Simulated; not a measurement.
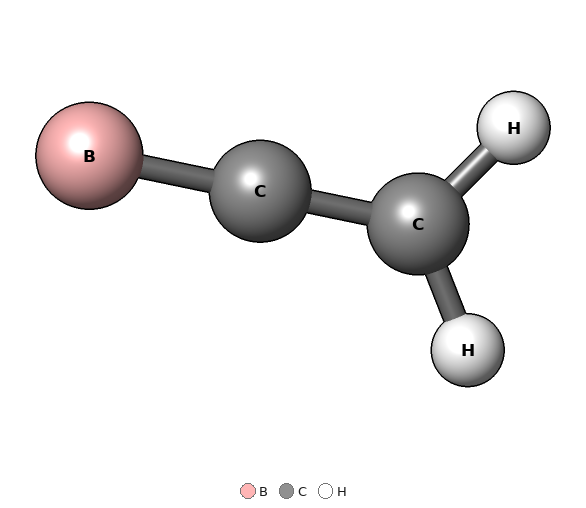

The species has charge −1 and is a spin singlet. The computed structure is the end point of a PBE0-D4/def2-TZVPD optimisation. No frequency run is at hand to confirm it as a minimum. Method: RHF-CCSD(T), frozen core/def2-TZVPPD.

Computed properties:

The species is C2H2B(-) (`B#C[CH2-]`).
- T1 diagnostic: 0.016

The CCSD(T)/def2-TZVPPD run behind this (5 atoms in its input) took 11 s of wall time on 2 threads of Arm Neoverse V1. The host was shared, so the time is rough. The program was a development build.
